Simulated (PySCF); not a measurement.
# Geometry relaxation of P2

P2 (diphosphorus), computed with HF/cc-pCVDZ, RHF (PySCF 2.14.0).

The atoms were displaced at random from an optimised geometry. Figures and captions count atoms from 1; the log counts them from 0 in places.

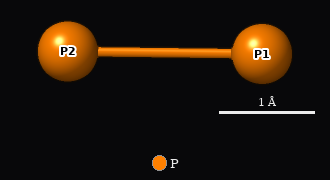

**Figure 1.** The input geometry (ball-and-stick view, seen at a tilt; atoms are numbered from 1 in the order of the input). Bond lengths as drawn: P–P 2.05 Å.

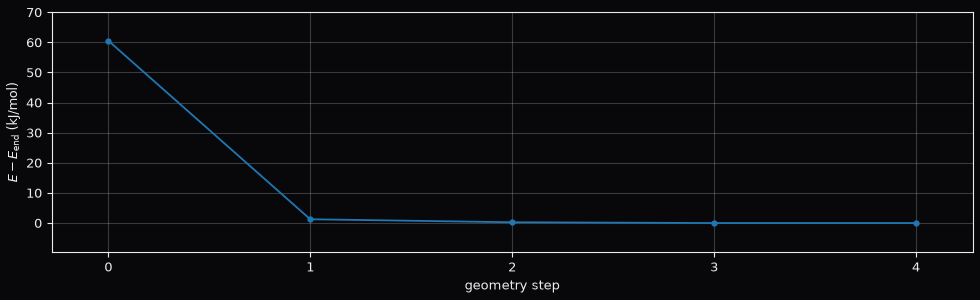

**Figure 2.** Progress of the relaxation, step by step (steps are counted from 0).

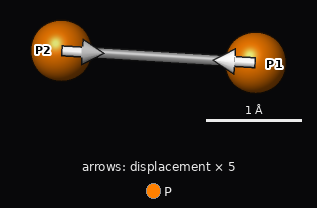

**Figure 3.** The starting structure with the displacements as white arrows, magnified 5 times (ball-and-stick view, seen at a tilt). The two geometries are laid on each other by the best rigid fit. The largest moves after the best rigid fit, 0.093 Å, are those of P1 and P2. Distances before and after: P1–P2 2.051 → 1.866 Å. Over 4 geometry steps the energy falls by 60.6 kJ/mol. The largest force component goes from 5.9 to 0.00061 eV/Å. (Atoms are counted from 1 in the order of the input.)

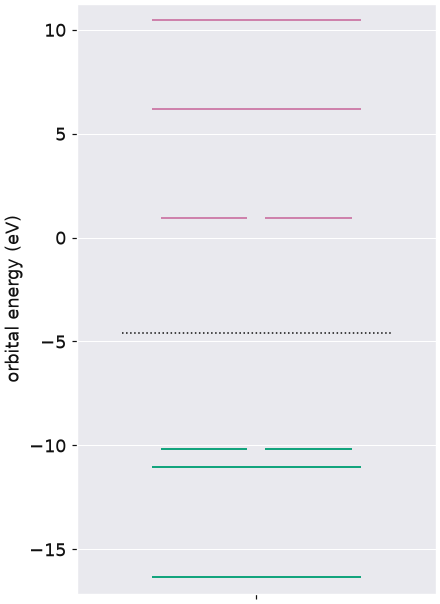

**Figure 4.** Orbital energies near the frontier; the dotted line parts filled from empty levels, and levels within 0.02 eV of each other stand side by side. Highest filled −10.15 eV, lowest empty 0.93 eV, 11.08 eV apart.

The input and output of the run follow.

## Input (calc.py)
```python
from pyscf import gto
from pyscf import df
from pyscf.geomopt.geometric_solver import kernel as optimise

mol = gto.M(
    atom='P -0.060886 -0.049052 -0.017911; P 0.041028 0.058429 2.027239',
    charge=0,
    basis='cc-pcvdz',
    max_memory=1860,
    verbose=3,
    spin=0,
)

calc0 = mol.RHF()
calc0 = calc0.density_fit(auxbasis=df.aug_etb(mol, beta=2.0))
converged, mol_eq = optimise(calc0, maxsteps=100, convergence_set='GAU_LOOSE')
print('converged:', converged)
print(mol_eq.tostring())

calc0.reset(mol_eq)
mol = mol_eq
calc0.kernel()
energy = calc0.e_tot
print('E = %.10f Eh' % energy)
calc0.analyze()
```

Run as:
```bash
OMP_NUM_THREADS=1 python calc.py
```

## Output
```
#|     Arguments passed to driver run_optimizer():      |#
convergence_set           GAU_LOOSE
customengine              <pyscf.geomopt.geometric_solver.PySCFEngine object>
maxiter                   100
----------------------------------------------------------
Custom engine selected.
Bonds will be generated from interatomic distances less than 1.20 times sum of covalent radii
6 internal coordinates being used (instead of 6 Cartesians)
Internal coordinate system (atoms numbered from 1):
Distance 1-2
Translation-X 1-2
Translation-Y 1-2
Translation-Z 1-2
Rotation-A 1-2
Rotation-B 1-2
Rotation-C 1-2
<class 'geometric.internal.Distance'> : 1
<class 'geometric.internal.TranslationX'> : 1
<class 'geometric.internal.TranslationY'> : 1
<class 'geometric.internal.TranslationZ'> : 1
<class 'geometric.internal.RotationA'> : 1
<class 'geometric.internal.RotationB'> : 1
<class 'geometric.internal.RotationC'> : 1
> ===== Optimization Info: ====
> Job type: Energy minimization
> Maximum number of optimization cycles: 100
> Initial / maximum trust radius (Angstrom): 0.100 / 0.300
> Convergence Criteria:
> Will converge when all 5 criteria are reached:
>  |Delta-E| < 1.00e-06
>  RMS-Grad  < 1.70e-03
>  Max-Grad  < 2.50e-03
>  RMS-Disp  < 6.70e-03
>  Max-Disp  < 1.00e-02
> === End Optimization Info ===

Geometry optimization cycle 1
Cartesian coordinates (Angstrom)
 Atom        New coordinates             dX        dY        dZ
   P  -0.060886  -0.049052  -0.017911    0.000000  0.000000  0.000000
   P   0.041028   0.058429   2.027239    0.000000  0.000000  0.000000

WARN: Mole.unit (angstrom) is changed to Bohr

converged SCF energy = -681.444644576747
--------------- DFRHF_Scanner gradients ---------------
         x                y                z
0 P    -0.0057427332    -0.0060564271    -0.1152417808
1 P     0.0057427332     0.0060564271     0.1152417808
----------------------------------------------
cycle 1: E = -681.444644577  dE = -681.445  norm(grad) = 0.163403
Step    0 : Gradient = 1.155e-01/1.155e-01 (rms/max) Energy = -681.4446445767
Hessian Eigenvalues: 5.00000e-02 5.00000e-02 5.00000e-02 ... 5.00000e-02 5.00000e-02 2.93934e-01

Geometry optimization cycle 2
Cartesian coordinates (Angstrom)
 Atom        New coordinates             dX        dY        dZ
   P  -0.055717  -0.043600   0.085825    0.005169  0.005452  0.103736
   P   0.035859   0.052977   1.923503   -0.005169 -0.005452 -0.103736
converged SCF energy = -681.467234251358
--------------- DFRHF_Scanner gradients ---------------
         x                y                z
0 P     0.0011130424     0.0011738418     0.0223358787
1 P    -0.0011130424    -0.0011738418    -0.0223358787
----------------------------------------------
cycle 2: E = -681.467234251  dE = -0.0225897  norm(grad) = 0.0316704
Step    1 : Displace = 1.040e-01/1.040e-01 (rms/max) Trust = 1.000e-01 (=) Grad = 2.239e-02/2.239e-02 (rms/max) E (change) = -681.4672342514 (-2.259e-02) Quality = 0.995
Hessian Eigenvalues: 5.00000e-02 5.00000e-02 5.00000e-02 ... 5.00000e-02 5.00000e-02 3.50904e-01

Geometry optimization cycle 3
Cartesian coordinates (Angstrom)
 Atom        New coordinates             dX        dY        dZ
   P  -0.056556  -0.044485   0.068984   -0.000839 -0.000885 -0.016842
   P   0.036698   0.053862   1.940344    0.000839  0.000885  0.016842
converged SCF energy = -681.467614149226
--------------- DFRHF_Scanner gradients ---------------
         x                y                z
0 P    -0.0004822375    -0.0005085795    -0.0096772583
1 P     0.0004822375     0.0005085795     0.0096772583
----------------------------------------------
cycle 3: E = -681.467614149  dE = -0.000379898  norm(grad) = 0.0137216
Step    2 : Displace = 1.689e-02/1.689e-02 (rms/max) Trust = 1.414e-01 (+) Grad = 9.703e-03/9.703e-03 (rms/max) E (change) = -681.4676141492 (-3.799e-04) Quality = 0.532
Hessian Eigenvalues: 5.00000e-02 5.00000e-02 5.00000e-02 ... 5.00000e-02 5.00000e-02 5.02936e-01

Geometry optimization cycle 4
Cartesian coordinates (Angstrom)
 Atom        New coordinates             dX        dY        dZ
   P  -0.056302  -0.044218   0.074075    0.000254  0.000268  0.005091
   P   0.036444   0.053595   1.935253   -0.000254 -0.000268 -0.005091
converged SCF energy = -681.467713162551
--------------- DFRHF_Scanner gradients ---------------
         x                y                z
0 P    -0.0000245222    -0.0000258617    -0.0004920967
1 P     0.0000245222     0.0000258617     0.0004920967
----------------------------------------------
cycle 4: E = -681.467713163  dE = -9.90133e-05  norm(grad) = 0.000697753
Step    3 : Displace = 5.104e-03/5.104e-03 (rms/max) Trust = 1.414e-01 (=) Grad = 4.934e-04/4.934e-04 (rms/max) E (change) = -681.4677131626 (-9.901e-05) Quality = 1.058
Hessian Eigenvalues: 5.00000e-02 5.00000e-02 5.00000e-02 ... 5.00000e-02 5.00000e-02 4.77361e-01

Geometry optimization cycle 5
Cartesian coordinates (Angstrom)
 Atom        New coordinates             dX        dY        dZ
   P  -0.056289  -0.044203   0.074348    0.000014  0.000014  0.000273
   P   0.036431   0.053580   1.934980   -0.000014 -0.000014 -0.000273
converged SCF energy = -681.467713411555
--------------- DFRHF_Scanner gradients ---------------
         x                y                z
0 P     0.0000005944     0.0000006269     0.0000119281
1 P    -0.0000005944    -0.0000006269    -0.0000119281
----------------------------------------------
cycle 5: E = -681.467713412  dE = -2.49004e-07  norm(grad) = 1.69131e-05
Step    4 : Displace = 2.735e-04/2.735e-04 (rms/max) Trust = 2.000e-01 (+) Grad = 1.196e-05/1.196e-05 (rms/max) E (change) = -681.4677134116 (-2.490e-07) Quality = 0.977
Hessian Eigenvalues: 5.00000e-02 5.00000e-02 5.00000e-02 ... 5.00000e-02 5.00000e-02 4.77361e-01
Converged! =D

converged: True
P          -0.05628857       -0.04420344        0.07434756
P           0.03643057        0.05358044        1.93498044
converged SCF energy = -681.467713411558
E = -681.4677134116 Eh
**** MO energy ****
MO #1   energy= -79.9716743196938  occ= 2
MO #2   energy= -79.9716693690909  occ= 2
MO #3   energy= -7.51510912276304  occ= 2
MO #4   energy= -7.51435500060481  occ= 2
MO #5   energy= -5.40837002071458  occ= 2
MO #6   energy= -5.40570497631596  occ= 2
MO #7   energy= -5.40569841125431  occ= 2
MO #8   energy= -5.40569841125431  occ= 2
MO #9   energy= -5.40539166884404  occ= 2
MO #10  energy= -5.40539166884403  occ= 2
MO #11  energy= -0.909795087287216 occ= 2
MO #12  energy= -0.601030099395418 occ= 2
MO #13  energy= -0.4049423550165   occ= 2
MO #14  energy= -0.373077018033421 occ= 2
MO #15  energy= -0.373077018033416 occ= 2
MO #16  energy= 0.0340877658136505 occ= 0
MO #17  energy= 0.0340877658136544 occ= 0
MO #18  energy= 0.226742033479663  occ= 0
MO #19  energy= 0.384301216262113  occ= 0
MO #20  energy= 0.487166298509873  occ= 0
MO #21  energy= 0.48716629850988   occ= 0
MO #22  energy= 0.526734438504135  occ= 0
MO #23  energy= 0.585757967784716  occ= 0
MO #24  energy= 0.589881239481813  occ= 0
MO #25  energy= 0.589881239481817  occ= 0
MO #26  energy= 0.643230967139184  occ= 0
MO #27  energy= 0.643230967139192  occ= 0
MO #28  energy= 0.657792519098972  occ= 0
MO #29  energy= 0.657792519098989  occ= 0
MO #30  energy= 0.760538646746952  occ= 0
MO #31  energy= 0.760538646746979  occ= 0
MO #32  energy= 0.796076768208838  occ= 0
MO #33  energy= 0.976024027504078  occ= 0
MO #34  energy= 1.02588256974489   occ= 0
MO #35  energy= 1.0258825697449    occ= 0
MO #36  energy= 1.43958046866775   occ= 0
MO #37  energy= 8.60889666819397   occ= 0
MO #38  energy= 8.64057736957635   occ= 0
MO #39  energy= 8.64057736957639   occ= 0
MO #40  energy= 8.71799809509778   occ= 0
MO #41  energy= 8.71799809509782   occ= 0
MO #42  energy= 9.12323009294126   occ= 0
MO #43  energy= 12.060715130862    occ= 0
MO #44  energy= 12.060715130862    occ= 0
MO #45  energy= 12.0635800493289   occ= 0
MO #46  energy= 12.0635800493292   occ= 0
MO #47  energy= 12.0731567085154   occ= 0
MO #48  energy= 12.0731567085154   occ= 0
MO #49  energy= 12.1066534106527   occ= 0
MO #50  energy= 12.1066736726119   occ= 0
MO #51  energy= 12.1066736726119   occ= 0
MO #52  energy= 12.1331069762814   occ= 0
MO #53  energy= 13.5988640157292   occ= 0
MO #54  energy= 14.1218011252097   occ= 0
 ** Mulliken atomic charges  **
charge of    0P =     -0.00000
charge of    1P =      0.00000
Dipole moment(X, Y, Z, Debye):  0.00000,  0.00000,  0.00000
```

## Trajectory as extended XYZ (Å, eV, eV/Å), 5 frames, from step=0 to step=4
```
2
Properties=species:S:1:pos:R:3:forces:R:3 step=0 energy=-18543.05343
P    -0.0609   -0.0491   -0.0179    0.2953   0.3114   5.9260
P     0.0410    0.0584    2.0272   -0.2953  -0.3114  -5.9260
2
Properties=species:S:1:pos:R:3:forces:R:3 step=1 energy=-18543.66813
P    -0.0557   -0.0436    0.0858   -0.0572  -0.0604  -1.1486
P     0.0359    0.0530    1.9235    0.0572   0.0604   1.1486
2
Properties=species:S:1:pos:R:3:forces:R:3 step=2 energy=-18543.67846
P    -0.0566   -0.0445    0.0690    0.0248   0.0262   0.4976
P     0.0367    0.0539    1.9403   -0.0248  -0.0262  -0.4976
2
Properties=species:S:1:pos:R:3:forces:R:3 step=3 energy=-18543.68116
P    -0.0563   -0.0442    0.0741    0.0013   0.0013   0.0253
P     0.0364    0.0536    1.9353   -0.0013  -0.0013  -0.0253
2
Properties=species:S:1:pos:R:3:forces:R:3 step=4 energy=-18543.68116
P    -0.0563   -0.0442    0.0743    0.0000   0.0000  -0.0006
P     0.0364    0.0536    1.9350    0.0000   0.0000   0.0006
```

## Summary

```json
{"quantity": "outcome", "value": "converged"}
{"quantity": "total energy", "value": "−681.467713 hartree"}
{"quantity": "basis functions", "value": "54"}
{"quantity": "HOMO", "value": "−10.15 eV"}
{"quantity": "LUMO", "value": "0.93 eV"}
{"quantity": "dipole moment", "value": "0.00 D"}
{"quantity": "hardware", "value": "1 thread of Arm Neoverse V1, 24 GiB of memory available, shared host"}
{"quantity": "wall time", "value": "3.9 s"}
{"quantity": "peak memory", "value": "0.17 GiB"}
```
